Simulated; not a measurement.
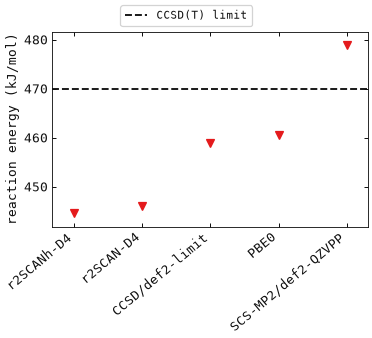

Electronic reaction energy of C₃H₄F₄ (FC(F)CC(F)F) → C₂H₂F₄ (FC(F)C(F)F) + CH₂ ([CH2]) [triplet] (SMILES in brackets) at several levels (functionals in def2-TZVPP unless a basis is named), isolated molecules at PBE0-D4 triple-zeta geometries, minima by their frequencies, no zero-point or thermal terms. The line is frozen-core CCSD(T) at the basis limit (MP2 extrapolated from triple and quadruple zeta, plus CCSD(T) less MP2 in a smaller set). No dispersion term is added to PBE0. The distance of SCS-MP2/def2-QZVPP to the limit includes basis error. The limit lies 11.9 kJ/mol from CCSD(T)/def2-TZVPP, so the line itself is uncertain by a part of that.

> What do zero-point energy and temperature add?

Zero-point change −29.8 kJ/mol; at 298.15 K and 1 bar the CCSD(T) limit plus thermal terms gives an enthalpy of reaction of 446.7 and a free energy of 397.5 kJ/mol (harmonic PBE0-D4 modes, ideal gas).

> Give the values.

| level | kJ/mol | less CCSD(T) limit |
| --- | --- | --- |
| r2SCANh-D4 | 444.6 | −25.3 |
| r2SCAN-D4 | 446.0 | −23.8 |
| CCSD/def2-limit | 458.9 | −11.0 |
| PBE0 | 460.5 | −9.3 |
| SCS-MP2/def2-QZVPP | 478.9 | 9.0 |
| CCSD(T) limit | 469.9 | 0.0 |

Caveats: one conformer of each flexible molecule; other spin states of the triplet species weren't compared here.
